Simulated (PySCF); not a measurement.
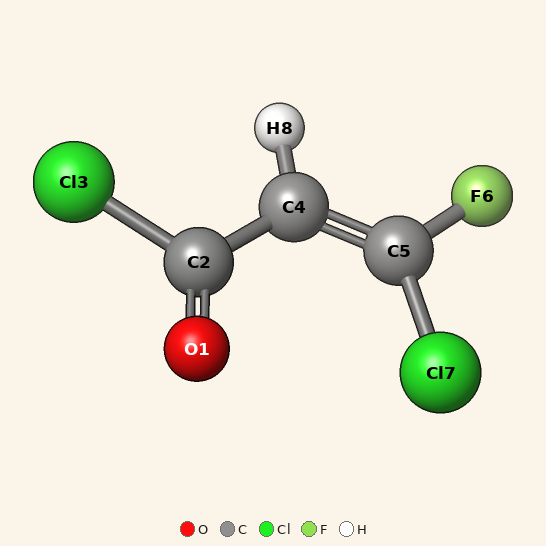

Computed geometry: GFN2-xTB optimisation. No frequency run is at hand to confirm it as a minimum. Properties computed with B3LYP/pcJ-1 indirect spin-spin coupling, non-relativistic, gas phase (PySCF 2.14.0). Isotopes: 13C, 19F, 1H, 17O.

Give the spin–spin coupling constants of these pairs, with the number of bonds between them: O1/C2, C2/C4, C4/C5, C5/F6, O1/C4, C2/C5, C4/F6, O1/C5, O1/H8, C2/F6, F6/H8.

| pair | bonds apart | J (Hz) |
| --- | --- | --- |
| O1, C2 | 1 | 25.0 |
| C2, C4 | 1 | 89.5 |
| C4, C5 | 1 | 107.8 |
| C5, F6 | 1 | −416.7 |
| O1, C4 | 2 | 1.0 |
| C2, C5 | 2 | 5.0 |
| C4, F6 | 2 | 26.5 |
| O1, C5 | 3 | −2.0 |
| O1, H8 | 3 | −1.3 |
| C2, F6 | 3 | 16.5 |
| F6, H8 | 3 | 6.6 |

Density functionals are unreliable for couplings to fluorine, so those rows may be far off.

The B3LYP/pcJ-1 indirect spin-spin coupling run behind this (8 atoms in its input) needed 43 s of wall time on one thread of Intel Xeon Platinum 8259CL, with a peak memory of 0.83 GiB. The host was shared with other jobs, which can slow a run.
